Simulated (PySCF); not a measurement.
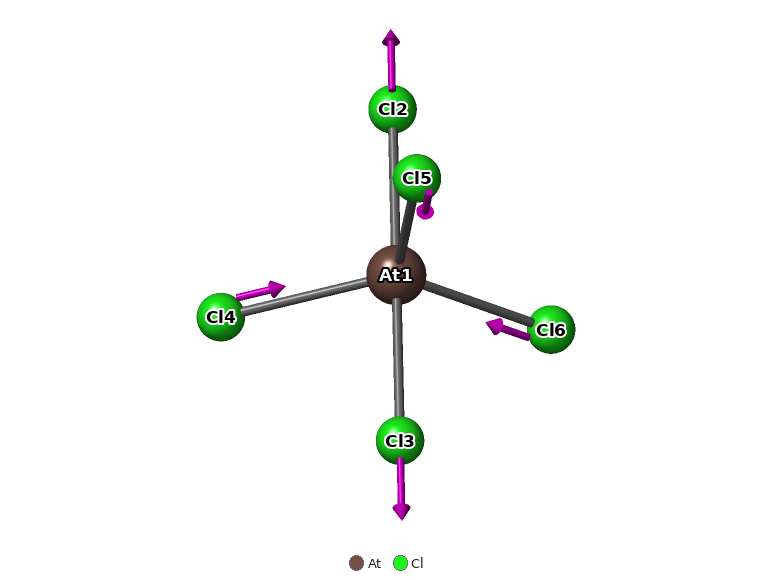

The arrows show one normal mode. Harmonic vibrations computed with RKS-based B3LYP, At def2-SVP with ECP60, Cl def2-SVP; scalar-relativistic core potentials; density fitting (PySCF 2.14.0) at a stationary point of the same level.

Describe the motion.

Mostly out-of-phase stretching of 5 At–Cl bonds.

At what wavenumber does it lie?

271 cm⁻¹, symmetry a1' in D3h, infrared intensity 0.0 km/mol; it is mode 8 of 12 counted from the lowest.

Its softest mode lies under 30 cm⁻¹, so another, bent or twisted shape can't be ruled out.

Timing: the PySCF run behind this (6 atoms in its input) took 50 s of wall time on 4 threads of Arm Neoverse V2. The host was shared with other jobs, which can slow a run.
